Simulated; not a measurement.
# Zn₄SeS₃: infrared and Raman lines

Zn₄SeS₃ in the trigonal space group P3m1; a = 3.785 Å and c = 12.450 Å. The modes were computed with LDA by linear response (a plane-wave cutoff of 420 eV and 9 × 9 × 2 k-points), at the computed lattice constants. Each line is drawn with a width of 10 cm⁻¹, chosen for the plot; the lines are those of transverse modes, and the longitudinal ones of polar modes lie higher.

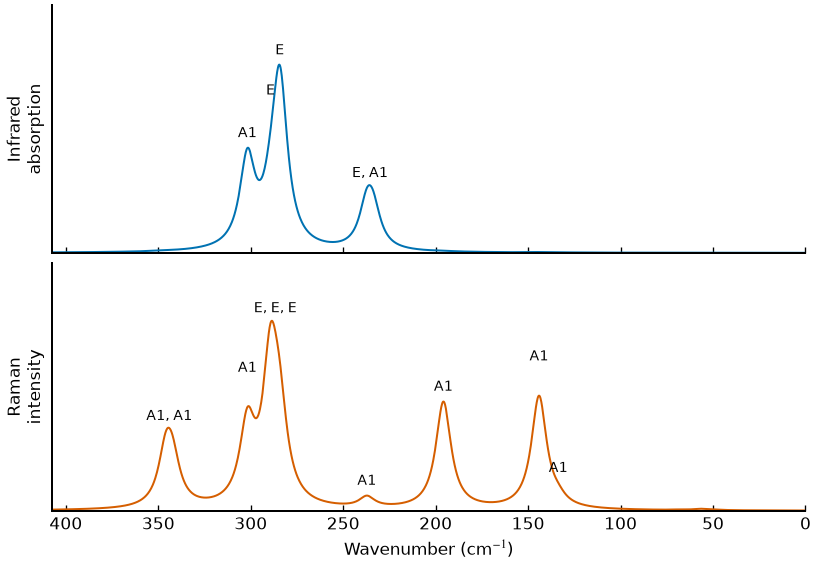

Of the 24 modes at the zone centre three are acoustic. The other 21 lie at 14 frequencies. In the infrared spectrum the E mode at 284.3 cm⁻¹ is the strongest. The strongest Raman line is the E one at 289.3 cm⁻¹. The crystal lacks a centre of inversion, which lets modes appear in both spectra: 237, 284, 286 and 289 cm⁻¹ among others.

This is a hypothetical crystal: its structure was drawn up for calculations, not measured.

Run time: 24 min on 4 threads of AMD EPYC 9R14 (Zen 4), shared host (DFPT phonons and Raman tensors, LDA, Zn4SeS3, 8 atoms, k-mesh 9×9×2, cutoff 420 eV).
